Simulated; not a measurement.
# Cr on the B site in BAs: how the atoms around it move

Cr on the B site in BAs, a crystal with space group F4̄3m: charge state −1, in a supercell of 54 atoms whose total spin moment was set to 2 μB. The atoms were relaxed with r²SCAN.

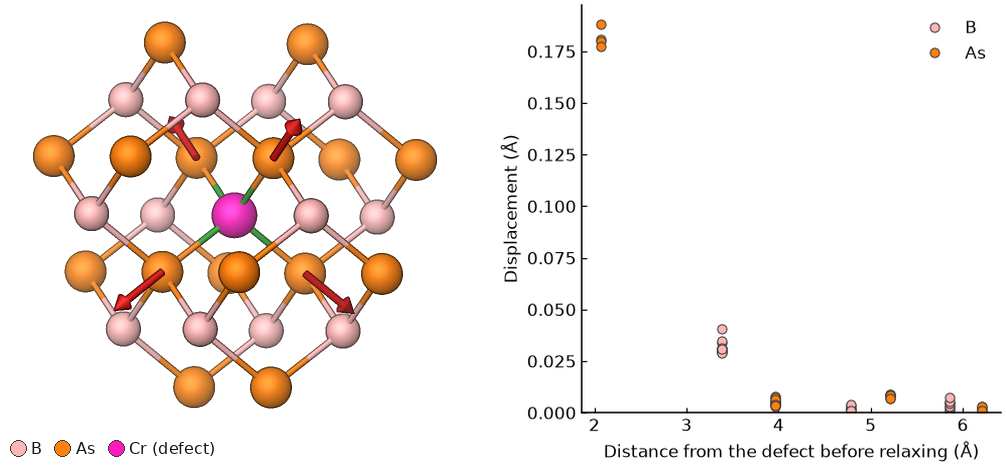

Left: the surroundings of the defect before relaxing, with arrows 8 times as long as the displacements. Right: how far each other atom moves.

The nearest neighbours of the Cr atom are four As. Their distance from it grows from 2.07 to 2.25 Å on average. The largest displacement of another atom is 0.19 Å; beyond 5.1 Å, half the shortest distance between a defect and its periodic image, no atom moves by more than 0.01 Å.

Run time: 24 min on 4 threads of Arm Neoverse V1, shared host (relaxation of atoms, r2SCAN, spin-polarised, CrB26As27, 54 atoms, charge -1, k-mesh 2×2×2, cutoff 500 eV).
